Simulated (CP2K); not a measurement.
# C4H6BCl (SMILES C=C=C(C)BCl), step by step, part 2 of 2

CP2K 2026.2. Earlier steps stand in the parts before.

## (3) The harmonic vibrations at GFN1-xTB (run 2)

File calc.inp:

```
&GLOBAL
  PROJECT calc
  RUN_TYPE VIBRATIONAL_ANALYSIS
  PRINT_LEVEL LOW
&END GLOBAL
&FORCE_EVAL
  METHOD QUICKSTEP
  &DFT
    &QS
      METHOD XTB
      EPS_DEFAULT 1.0E-10
      &XTB
        GFN_TYPE 1
        CHECK_ATOMIC_CHARGES F
      &END XTB
    &END QS
    &POISSON
      PERIODIC NONE
      POISSON_SOLVER ANALYTIC
    &END POISSON
    ! SCF settings
    &SCF
      SCF_GUESS ATOMIC
      EPS_SCF 1.0E-08
      MAX_SCF 150
      &DIAGONALIZATION
        ALGORITHM STANDARD
      &END DIAGONALIZATION
      &MIXING
        METHOD BROYDEN_MIXING
        ALPHA 0.2
        NBUFFER 8
      &END MIXING
    &END SCF
    &PRINT
      &MOMENTS
        PERIODIC F
        REFERENCE COM
        MAX_MOMENT 1
      &END MOMENTS
      &MULLIKEN OFF
      &END MULLIKEN
      &HIRSHFELD OFF
      &END HIRSHFELD
    &END PRINT
  &END DFT
  ! atoms, cell and kinds
  &SUBSYS
    &CELL
      ABC 19.1 20.8 20.6
      PERIODIC NONE
    &END CELL
    &COORD
      UNIT bohr
      C     19.3402395    16.7308792    16.2271954
      C     18.6526097    18.2382098    18.0297239
      C     17.9198250    19.8028709    19.8138729
      C     18.7825662    19.4237919    22.5207638
      B     16.1778830    22.0220028    19.1290116
      Cl    15.1901269    24.1175805    21.4921935
      H     18.2640480    15.0636627    15.7265389
      H     21.0327198    17.0499387    15.1216829
      H     19.8048003    21.0941435    23.1657746
      H     20.0083919    17.7783582    22.6899775
      H     17.1427620    19.1702492    23.7446771
      H     15.4742095    22.3643361    17.0308581
    &END COORD
    &TOPOLOGY
      &CENTER_COORDINATES
      &END CENTER_COORDINATES
    &END TOPOLOGY
  &END SUBSYS
&END FORCE_EVAL
! normal modes by finite differences
&VIBRATIONAL_ANALYSIS
  DX 0.01
  INTENSITIES T
  NPROC_REP 1
  &PRINT
    &PROGRAM_RUN_INFO ON
    &END PROGRAM_RUN_INFO
  &END PRINT
&END VIBRATIONAL_ANALYSIS
```

Launch:

```bash
$ OMP_NUM_THREADS=1 cp2k.psmp calc.inp > calc.out
```

What it wrote (excerpt; [...] marks lines left out):

```text
CP2K| version string:                                       CP2K version 2026.2
[...]
 GLOBAL| Method name                                                        CP2K
[...]
 GLOBAL| Run type                                           VIBRATIONAL_ANALYSIS
[...]
                             - Atoms:                                         12
[...]
                             - Spherical basis functions:                     41
[...]
  Dipole moment [Debye]
    X=   -0.00363898 Y=    0.00177512 Z=   -0.01561702     Total=     0.01613334
 VIB|
[...]
 VIB|Frequency (cm^-1)  6.5227512086E+01    8.6562398244E+01    1.1782090940E+02
 VIB|IR int (KM/Mole)   3.0207360995E-01    1.3305443621E-02    3.1017016114E-01
[...]
 VIB|Frequency (cm^-1)  2.5540711010E+03    3.0297961199E+03    3.0657892317E+03
 VIB|IR int (KM/Mole)   1.1666369125E+02    1.5003992787E+01    6.1573763618E+00
[...]
 VIB|Frequency (cm^-1)  3.0842188447E+03    3.0848419692E+03    3.1136246643E+03
 VIB|IR int (KM/Mole)   2.9671847317E+00    7.6295663466E+00    4.1503523466E-01
[...]
```

Wall time 4.5 s (1 thread of Arm Neoverse V1, shared host); peak memory 0.17 GiB.

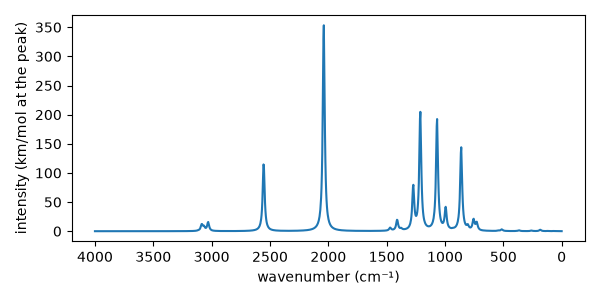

Harmonic infrared spectrum, unscaled, lines broadened by 10 cm⁻¹.

## (4) Results

What follows sums up all 2 parts.

| quantity | value |
| --- | --- |
| run 1, GFN1-xTB: total energy at the end | -17.30901 Eh |
| run 1, GFN1-xTB: dipole moment (from atomic charges alone) | 1.78 D |
| run 1, GFN1-xTB: dispersion energy | -12.06 kJ/mol |
| run 2, GFN1-xTB: lowest harmonic wavenumber | 65 cm⁻¹ |
| run 2, GFN1-xTB: highest harmonic wavenumber | 3114 cm⁻¹ |
| run 2, GFN1-xTB: zero-point energy | 226.4 kJ/mol |

The dipole (run 1, GFN1-xTB) comes from point charges on the atoms alone, without atomic dipoles, so it is partial. The optimisation (run 1, GFN1-xTB) took 14 steps and changed the energy by -0.024 eV. All 30 modes (run 2, GFN1-xTB) are real, so the shape is a minimum at this level.
